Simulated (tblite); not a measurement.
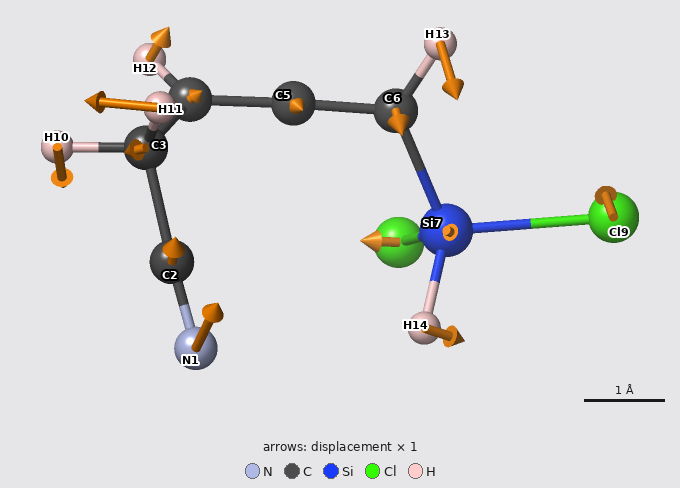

A relaxation of C₅H₅Cl₂NSi. The starting structure is drawn; orange arrows show the displacements, at their true length. The two geometries are superimposed by the best rigid fit.

The picture is a ball-and-stick view, seen from a free direction.

Method: tblite, GFN2-xTB geometry optimisation, gas phase. 

**What did the optimiser do to the structure, and how much energy did it gain?**

The largest move after the best rigid fit is that of an H atom, 1.09 Å. Largest moves by element: H 1.09 Å, N 1.02 Å, Cl 0.79 Å, C 0.46 Å, Si 0.25 Å. Near-neighbour distances that change, for instance: Cl–Si 2.117 → 2.018 Å, C–Si 1.813 → 1.887 Å, C–C 1.448 → 1.512 Å, C–C 1.485 → 1.441 Å. Among the angles between lasting bonds that change: C–C–H 128.6° → 115.5°, Si–C–H 128.0° → 117.7°, C–C–C 115.8° → 123.4°. Among other motions, groups turn about C–C by about 55°, C–Si by about 35°. After 121 geometry steps the energy has fallen by 0.553 eV. The run took 1.2 s on 1 thread of Arm Neoverse V1 (shared host).
